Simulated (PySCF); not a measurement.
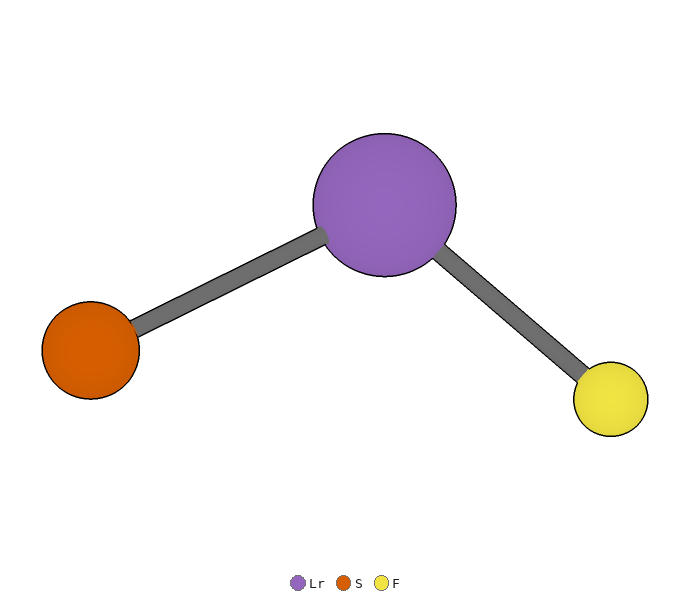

Charge 0, singlet. Harmonic vibrations computed with RKS-based PBE0, Lr Stuttgart RSC 1997 with ECP60, S def2-SVP, F def2-SVP; scalar-relativistic core potentials; density fitting (PySCF 2.14.0) at a stationary point of the same level.

Is this a minimum or a saddle point?

A minimum: no imaginary frequency, and the lowest mode lies at 140 cm⁻¹.

How many vibrational modes are there, and where do they lie?

3 modes: 140, 436, 585 cm⁻¹.

The search tried a few shapes and spins; others may lie lower.

The PySCF run behind this (3 atoms in its input) took 77 s of wall time on 2 threads of Arm Neoverse V2. The host was shared with other jobs.
